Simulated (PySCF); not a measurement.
**BrH₅OSi₂: density, localisation and related maps**

Input

```
{"job": {"kind": "sp", "xc": "M06-2X", "basis": "def2-TZVP", "grid": 3}, "charge": 0, "multiplicity": 1}
Si    -1.573895     0.092039     0.461908
O     -0.018466     0.409277     0.084328
Si     1.515655     0.147632    -0.299146
Br     1.819494    -2.030714    -0.381626
H     -1.726678    -1.357886     0.503356
H     -1.753031     0.727299     1.762854
H     -2.330504     0.721147    -0.615226
H      2.346073     0.647177     0.778895
H      1.748476     0.656017    -1.636746
```

Command:

```sh
OMP_NUM_THREADS=1 python redox_run.py task.json out
```

Geometry: GFN2-xTB.

The calculation used PySCF, DFT single point, gas phase, functional M06-2X.

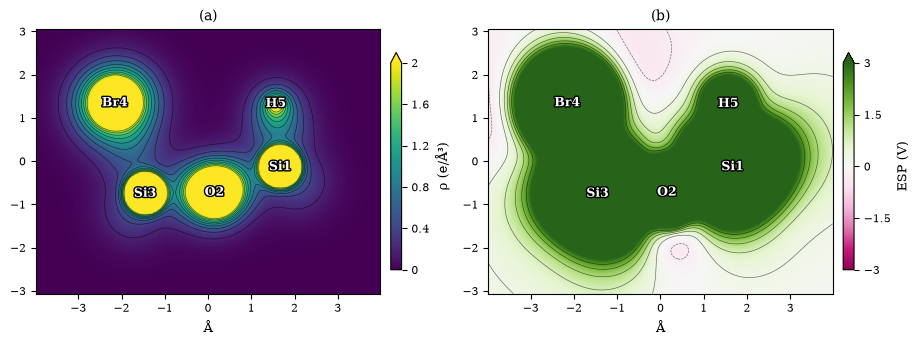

Figure 1. (a) total electron density; (b) electrostatic potential on the plane of atoms O2, Si3 and Br4.

**Read the bonding off the picture.**

- Atoms in the plane: Si, O, Br and H.
- Si–O (1.60 Å): the density is about 1.2 e/Å³ at the midpoint.
- Si–Br (2.20 Å): the density is about 0.81 e/Å³ at the midpoint.
- Si–H (1.46 Å): ρ is about 0.87 e/Å³ halfway.
- In this plane, outside the dense part of the molecule, the potential is most negative (−0.4 V) near Br4.

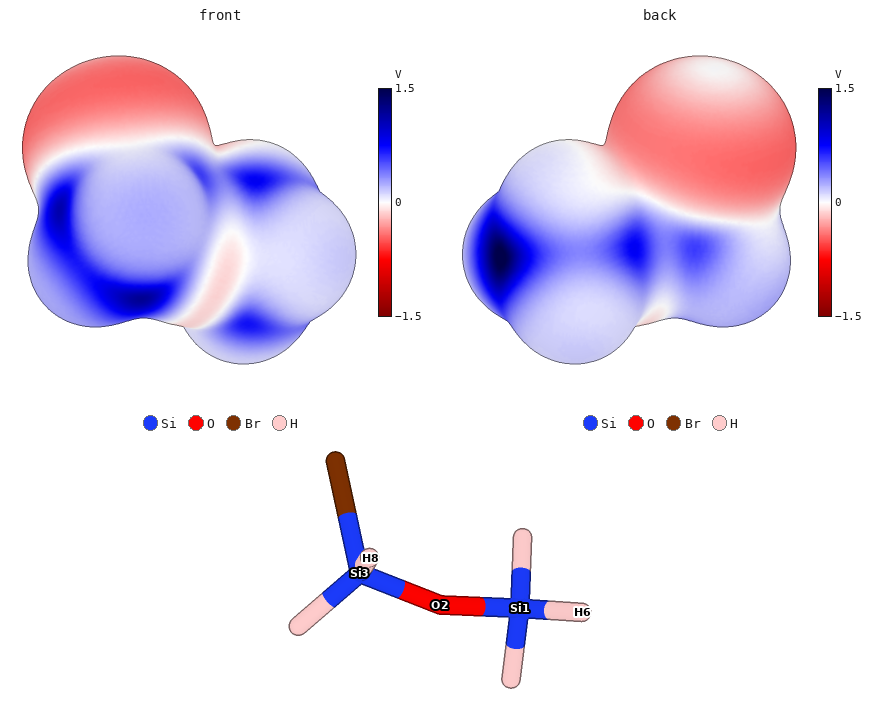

Figure 2. The electrostatic potential painted on the density surface at 0.001 e/bohr³, seen from the front and from behind; red is negative and blue positive. The bare structure is drawn below in the same view.

**Which sites attract a positive test charge, and which a negative one?**

A positive charge is drawn to the negative regions and a negative charge to the positive ones. The most negative region (about −0.4 V) lies over Br4, the most positive (about +1.4 V) over Si1.

**How polar is the molecule by this calculation?**

Its dipole moment is 1.47 D.

Cost: the PySCF run behind this (9 atoms in its input) needed 29 s of wall time on one thread of Intel Xeon at 2.7 GHz, with a peak memory of 0.61 GiB. The host was shared with other jobs.
